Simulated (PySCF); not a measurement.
# C5H9NOS: runs on many settings

Aim: see how C5H9NOS (`CN(C)C(=O)[C@@H]1CS1`) answers to the choice of functional, basis, grid and SCF options.

The runs use PySCF 2.14.0, with density-fitted response routines of our own; the level of theory stands in each step. All values are computed, except where a source is named. Atoms count from 0, in the outputs and in this text.

## (1) Starting geometry

17 atoms, charge 0, multiplicity 1; geometry from: GFN2-xTB.

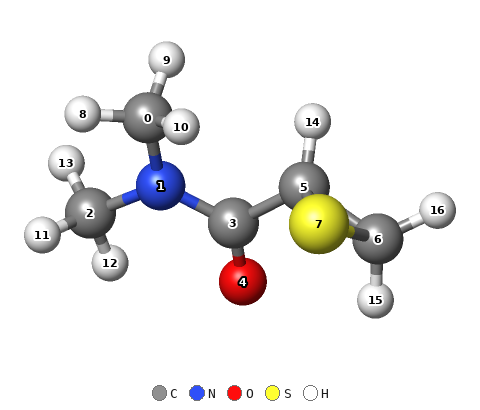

The starting geometry (carbon grey, nitrogen blue, oxygen red, sulfur yellow, hydrogen white), atoms numbered.

## (2) Shielding tensors: PBE0/pcSseg-1

The job: settings as JSON, then the geometry in Å.

```
{"job": {"kind": "nmr", "xc": "PBE0", "basis": "pcSseg-1"}, "charge": 0, "multiplicity": 1}
C     -1.335591     0.753194    -0.836282
N     -0.901041    -0.214710     0.142555
C     -1.934357    -0.906512     0.878719
C      0.392054    -0.512016     0.386065
O      0.746723    -1.305620     1.237629
C      1.399668     0.197729    -0.484416
C      2.801191     0.255708    -0.011578
S      1.941989     1.833796     0.069589
H     -2.346959     1.068381    -0.586236
H     -1.345708     0.327257    -1.844776
H     -0.691253     1.631974    -0.827716
H     -2.526650    -0.198186     1.461735
H     -1.452964    -1.613758     1.551237
H     -2.590673    -1.444962     0.192039
H      1.220135     0.134002    -1.553314
H      3.012655    -0.194939     0.949044
H      3.603783     0.200692    -0.734203
```

With the program's defaults for keys left out, this is: GIAO PBE0/pcSseg-1 NMR shielding, non-relativistic, gas phase.

The run is started by

```console
> OMP_NUM_THREADS=1 python probes_run.py task.json out
```

One launch serves the whole session: the jobs run in the order shown.

The log of the run:

```text
coarse grid: 14784 points
cycle   1  E = -723.3353304729  dE =  1.323e+00  |g| = 8.336e-01  |ddm| = 3.735e+00
cycle   2  E = -722.7637402235  dE =  5.716e-01  |g| = 1.880e+00  |ddm| = 2.723e+00
cycle   3  E = -723.4701137369  dE = -7.064e-01  |g| = 1.485e-01  |ddm| = 2.144e+00
cycle   4  E = -723.4740062668  dE = -3.893e-03  |g| = 8.720e-02  |ddm| = 2.084e-01
cycle   5  E = -723.4755893495  dE = -1.583e-03  |g| = 2.279e-02  |ddm| = 7.308e-02
cycle   6  E = -723.4756951773  dE = -1.058e-04  |g| = 6.339e-03  |ddm| = 2.127e-02
cycle   7  E = -723.4757030015  dE = -7.824e-06  |g| = 1.934e-03  |ddm| = 6.925e-03
final grid: 138336 points
cycle   8  E = -723.5348735488  dE = -2.210e-05  |g| = 1.538e-02  |ddm| = 3.711e-02
cycle   9  E = -723.5347498659  dE =  1.237e-04  |g| = 2.876e-02  |ddm| = 3.696e-02
cycle  10  E = -723.5349237156  dE = -1.738e-04  |g| = 3.342e-03  |ddm| = 2.562e-02
cycle  11  E = -723.5349258913  dE = -2.176e-06  |g| = 5.256e-04  |ddm| = 2.910e-03
cycle  12  E = -723.5349259612  dE = -6.992e-08  |g| = 1.971e-04  |ddm| = 8.103e-04
cycle  13  E = -723.5349259706  dE = -9.368e-09  |g| = 4.579e-05  |ddm| = 1.970e-04
cycle  14  E = -723.5349259710  dE = -4.309e-10  |g| = 1.832e-05  |ddm| = 5.334e-05
converged SCF energy = -723.5349259710

GIAO shielding tensors (ppm)
atom      isotropic    diamagn.    paramagn.     s11        s22        s33       span
  0 C      150.298     246.934     -96.636    130.766    136.922    183.206     52.439
  1 N      149.362     333.295    -183.933     38.309    171.764    238.013    199.704
  2 C      151.081     244.690     -93.610    127.294    140.929    185.019     57.725
  3 C       16.367     245.917    -229.550    -66.167     27.176     88.092    154.259
  4 O      -66.663     401.397    -468.061   -346.732   -179.525    326.266    672.998
  5 C      154.680     253.278     -98.598    121.615    160.027    182.399     60.784
  6 C      159.784     254.055     -94.270    128.965    173.004    177.383     48.418
  7 S      681.557    1055.958    -374.400    191.862    767.905   1084.905    893.044
  8 H       29.007      30.188      -1.181     24.217     27.728     35.076     10.859
  9 H       28.557      30.433      -1.876     24.689     25.974     35.009     10.320
 10 H       27.941      31.182      -3.241     21.643     30.524     31.655     10.011
 11 H       29.438      29.228       0.210     24.461     27.506     36.346     11.885
 12 H       26.988      29.814      -2.826     21.392     27.774     31.798     10.407
 13 H       29.333      28.968       0.365     24.474     27.108     36.416     11.942
 14 H       28.825      31.749      -2.924     23.012     26.760     36.704     13.692
 15 H       28.544      30.547      -2.003     22.879     25.392     37.361     14.482
 16 H       29.145      28.931       0.213     22.979     25.070     39.386     16.408
```

It took 32 s on 1 thread of Arm Neoverse V2, shared host; peak memory 0.84 GiB.

The references, computed at this level on geometries of the same kind, shield at (ppm): 1H TMS 31.72, 13C TMS 186.9, 15N NH3 267.7, 17O H2O 336.1, 33S CS2 504. Their shielding less the atom's gives the shift. The references are single molecules in the gas phase, so shifts against H2O, NH3, PH3, H3PO4 or CFCl3 are not on the usual liquid scales and can be off by tens of ppm. Atoms listed in one row are averaged.

| atoms | environment | σ (ppm) | δ (ppm) | δ scaled to CDCl3 |
| --- | --- | --- | --- | --- |
| C3 | amide carbonyl carbon | 16.4 | 170.6 | 164.5 |
| C0 | methyl carbon bonded to N | 150.3 | 36.6 | 33.8 |
| C2 | methyl carbon bonded to N | 151.1 | 35.8 | 33.1 |
| C5 | thiirane ring carbon | 154.7 | 32.2 | 25.1 |
| C6 | thiirane ring carbon | 159.8 | 27.1 | 20.2 |
| H8, H9, H10 | hydrogen on a methyl carbon bonded to N | 28.50 | 3.22 | 3.14 |
| H15 | hydrogen on a thiirane ring carbon | 28.54 | 3.17 | 3.10 |
| H11, H12, H13 | hydrogen on a methyl carbon bonded to N | 28.59 | 3.13 | 3.06 |
| H14 | hydrogen on a thiirane ring carbon | 28.83 | 2.89 | 2.83 |
| H16 | hydrogen on a thiirane ring carbon | 29.14 | 2.57 | 2.53 |
| N1 | amide-type nitrogen | 149.4 | 118.4 | – |
| O4 | amide-type carbonyl oxygen | -66.7 | 402.7 | – |
| S7 | sulfide sulfur | 682 | -178 | – |

The scaled column applies a straight-line fit of computed shieldings to shifts measured in CDCl3, with any fitted terms for Cl, Br or S neighbours (root-mean-square error 0.16 ppm for H, 1.9 ppm for C).

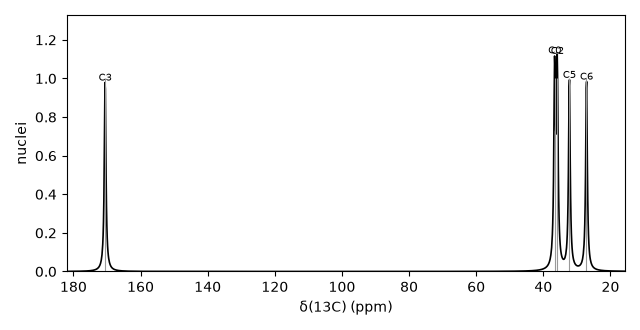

13C lines at the computed shifts, without couplings. Lines are broadened to a width of 0.57 ppm (Lorentzian).

The run also stored atomic charges by several schemes (e):

| atoms | Mulliken | IAO | Hirshfeld | ESP fit |
| --- | --- | --- | --- | --- |
| C0 | -0.05 | -0.31 | -0.06 | -0.45 |
| N1 | -0.70 | -0.17 | -0.04 | 0.01 |
| C2 | -0.07 | -0.32 | -0.07 | -0.45 |
| C3 | 0.64 | 0.41 | 0.16 | 0.62 |
| O4 | -0.44 | -0.51 | -0.28 | -0.54 |
| C5 | -0.44 | -0.22 | -0.04 | -0.45 |
| C6 | -0.15 | -0.31 | -0.07 | -0.01 |
| S7 | -0.05 | 0.00 | -0.05 | -0.16 |

ESP fit charges:

C0 -0.45; N1 0.01; C2 -0.45; C3 0.62; O4 -0.54; C5 -0.45; C6 -0.01; S7 -0.16; H8 0.18; H9 0.14; H10 0.18; H11 0.15; H12 0.17; H13 0.16; H14 0.22; H15 0.12; H16 0.11

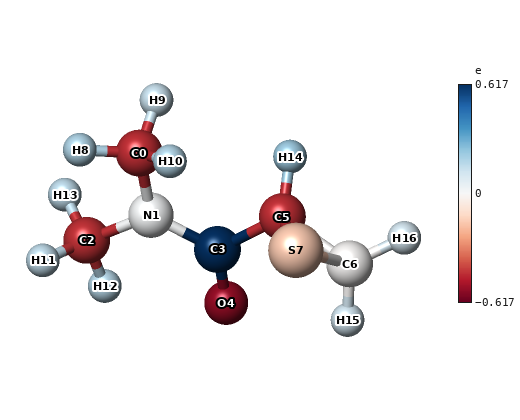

ESP fit charges, as colours on the atoms.

Mayer bond orders: C0–N1 0.93, N1–C2 0.94, N1–C3 1.12, C3–O4 1.90, C3–C5 0.88, C5–C6 1.00, C6–S7 0.94, S7–C5 0.98.

Ring of atoms C5, C6, S7: NICS(0) -47.5, NICS(1) -8.5, NICS(1)zz -22.4 ppm (means of both faces).

In rings of three or four atoms NICS is ruled by the nearby σ bonds, so it says little on aromaticity.

The fields below are evaluated on a grid from the run's orbitals.

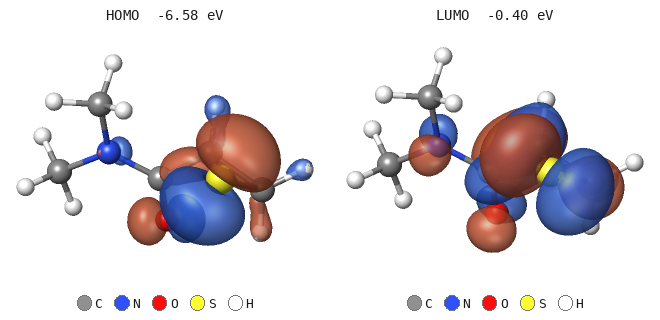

Frontier orbitals at PBE0/pcSseg-1; each surface holds 70 % of the orbital's density, blue and red mark the sign.

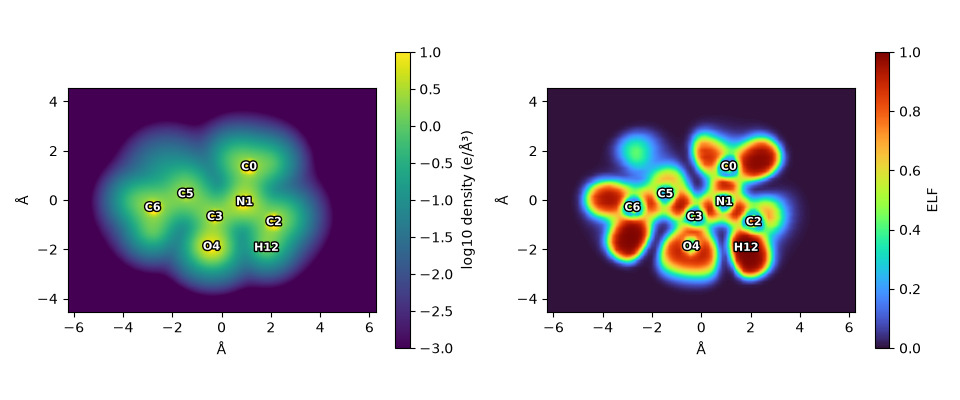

Density (left) and ELF (right) in a plane through or near 8 of the atoms.

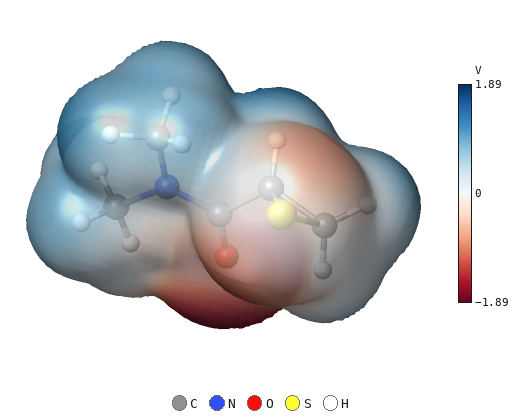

Electrostatic potential on the surface of density 0.002 e/bohr³; red is low, blue high. It runs from -1.89 V near O4 to 1.18 V near H14.

## (3) TDDFT and polarisability: PBE0/def2-SVPD

Same as in step 2 but for these lines:

```diff
@@ -1,2 +1,2 @@
-{"job": {"kind": "nmr", "xc": "PBE0", "basis": "pcSseg-1"}, "charge": 0, "multiplicity": 1}
+{"job": {"kind": "uv", "xc": "PBE0", "basis": "def2-SVPD", "nstates": 6, "ntriplets": 2}, "charge": 0, "multiplicity": 1}
 C     -1.335591     0.753194    -0.836282
```

With the program's defaults for keys left out, this is: TDDFT PBE0/def2-SVPD, vertical, gas phase, core orbitals frozen in the response.

The log of the run:

```text
coarse grid: 14784 points
cycle   1  E = -723.0336226641  dE =  1.250e+00  |g| = 8.002e-01  |ddm| = 7.177e+00
cycle   2  E = -722.4609360061  dE =  5.727e-01  |g| = 1.853e+00  |ddm| = 3.895e+00
cycle   3  E = -723.1649008922  dE = -7.040e-01  |g| = 1.326e-01  |ddm| = 3.017e+00
cycle   4  E = -723.1678597323  dE = -2.959e-03  |g| = 8.498e-02  |ddm| = 3.612e-01
cycle   5  E = -723.1694543382  dE = -1.595e-03  |g| = 2.147e-02  |ddm| = 1.434e-01
cycle   6  E = -723.1695528091  dE = -9.847e-05  |g| = 5.585e-03  |ddm| = 4.857e-02
cycle   7  E = -723.1695592928  dE = -6.484e-06  |g| = 1.764e-03  |ddm| = 1.791e-02
final grid: 138336 points
cycle   8  E = -723.2547791744  dE = -3.339e-05  |g| = 1.460e-02  |ddm| = 1.864e-01
cycle   9  E = -723.2546629371  dE =  1.162e-04  |g| = 2.717e-02  |ddm| = 6.733e-02
cycle  10  E = -723.2548269227  dE = -1.640e-04  |g| = 3.132e-03  |ddm| = 4.534e-02
cycle  11  E = -723.2548289196  dE = -1.997e-06  |g| = 5.557e-04  |ddm| = 5.089e-03
cycle  12  E = -723.2548290022  dE = -8.258e-08  |g| = 2.006e-04  |ddm| = 1.755e-03
cycle  13  E = -723.2548290122  dE = -1.001e-08  |g| = 5.182e-05  |ddm| = 4.822e-04
cycle  14  E = -723.2548290128  dE = -5.894e-10  |g| = 1.998e-05  |ddm| = 1.298e-04
converged SCF energy = -723.2548290128

Static polarisability (au): isotropic 89.738, principal 72.819 91.095 105.299

Singlet excitations
state   eV       nm        f      main configurations
  1   4.4145    280.9   0.00425   H->L 0.97
  2   5.4137    229.0   0.01099   H-2->L 0.56, H->L+1 0.24
  3   5.6867    218.0   0.06016   H-1->L 0.95
  4   5.8066    213.5   0.01242   H->L+1 0.60, H-2->L 0.29
  5   6.1683    201.0   0.00792   H->L+2 0.84
  6   6.5089    190.5   0.05023   H-1->L+1 0.70, H->L+3 0.11

Triplet excitations (Tamm-Dancoff, eV): 3.9599 4.6162
```

It took 52 s on 1 thread of Arm Neoverse V2, shared host; peak memory 0.94 GiB.

Frontier orbitals and where they lie:

| orbital | eV | atoms |
| --- | --- | --- |
| HOMO−3 | -9.26 | S7 38 %, C5 20 %, C6 13 % |
| HOMO−2 | -7.78 | O4 56 %, S7 15 %, C5 8 % |
| HOMO−1 | -7.19 | N1 41 %, O4 26 %, C3 7 % |
| HOMO | -6.63 | S7 63 %, O4 12 %, C5 8 % |
| LUMO | -0.58 | S7 40 %, C5 16 %, C3 12 % |
| LUMO+1 | 0.34 | S7 28 %, C0 12 %, C3 8 % |
| LUMO+2 | 0.64 | S7 37 %, C6 12 %, H16 7 % |

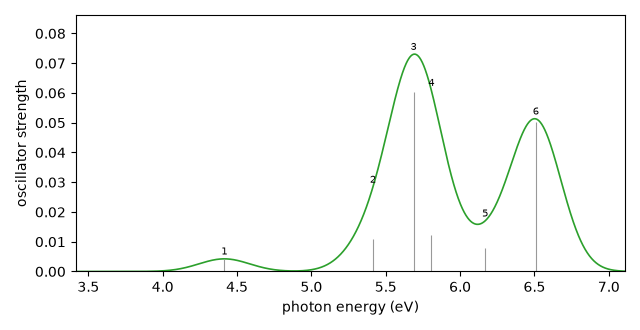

Absorption spectrum from the 6 singlet states computed; above the last one it falls off for lack of states. Lines are broadened to a width of 0.40 eV (Gaussian).

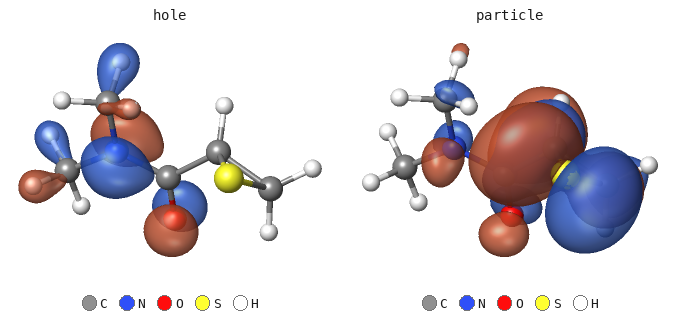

Leading natural transition orbitals of singlet state 3: the electron leaves the hole (left) for the particle orbital (right).

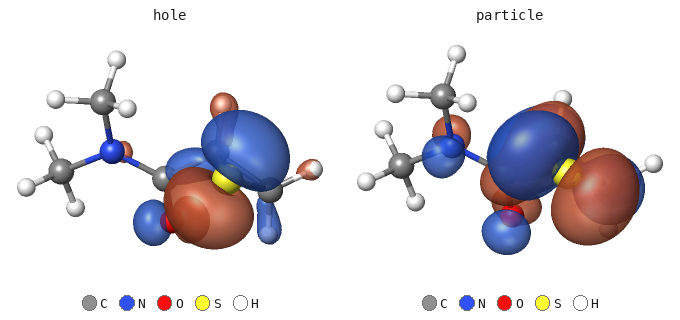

Leading natural transition orbitals of singlet state 1: the electron leaves the hole (left) for the particle orbital (right).

Ground-state properties from the same run:

| property | computed |
| --- | --- |
| dipole moment (D) | 3.26 |
| polarisability (Å³) | 13.30 |
| HOMO–LUMO gap (eV) | 6.05 |
| −ε(HOMO) (eV) | 6.63 |

(Continued in part 2 of 3.)
